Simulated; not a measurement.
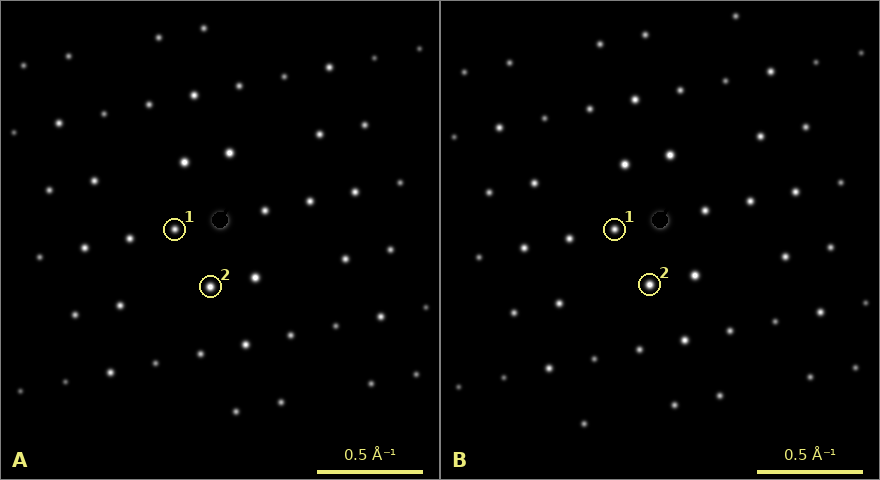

Kinematic electron diffraction patterns (300 kV, B = 0.5 Å², same scale) along [011] of the run's own cell, for the start and the end of one relaxation of Li3Os with DFT PBE, scalar-relativistic, plane waves, PAW. k mesh 12×12×10. The start is a generated model structure, and the relaxation ends in the nearest stationary point of its symmetry, not necessarily the ground state. Spot 1 is -1 0 0 and spot 2 is 0 -1 1 in both.

Start structure:

```
CELL_PARAMETERS angstrom
5.25303 0.00000 0.00000
-2.62652 4.54926 0.00000
0.00000 0.00000 4.21637
ATOMIC_POSITIONS crystal
Li 0.83300 0.66600 0.25000
Li 0.16700 0.83300 0.75000
Li 0.33400 0.16700 0.25000
Li 0.16700 0.33400 0.75000
Li 0.83300 0.16700 0.25000
Li 0.66600 0.83300 0.75000
Os 0.33333 0.66667 0.25000
Os 0.66667 0.33333 0.75000
```

Q: Which pattern belongs to the start structure, and which to the relaxed one?

A: A is the start: its cell gives d(1) = 4.549 Å, d(2) = 3.092 Å and an angle of 70.1°. B is the relaxed structure, with d(1) = 4.532 Å (-0.4 %), d(2) = 3.190 Å (+3.1 %) and 69.4°.

Q: Summarise the relaxation behind the change.

A: The volume changed by +5.7 % to 13.31 Å³ an atom; with the mean shift removed, the atoms moved by up to 0.06 Å relative to the cell; the space group stayed P6_3/mmc (No. 194); the free energy fell by 25 meV an atom. Relaxed cell: a = 5.233 Å, b = 5.233 Å, c = 4.489 Å, α = 90.00°, β = 90.00°, γ = 120.00°.

Run time: the PBE cell relaxation behind this (8 atoms in its input) needed 81 s of wall time on one thread of Arm Neoverse V2, with a peak memory of 0.59 GiB. Launch command: `dft run input.yaml --threads 1 --pin off --max-ram 2560MiB --backend cpu --events-out ev --progress --plain --runs-dir out`. The host was shared, and the program was a development build.
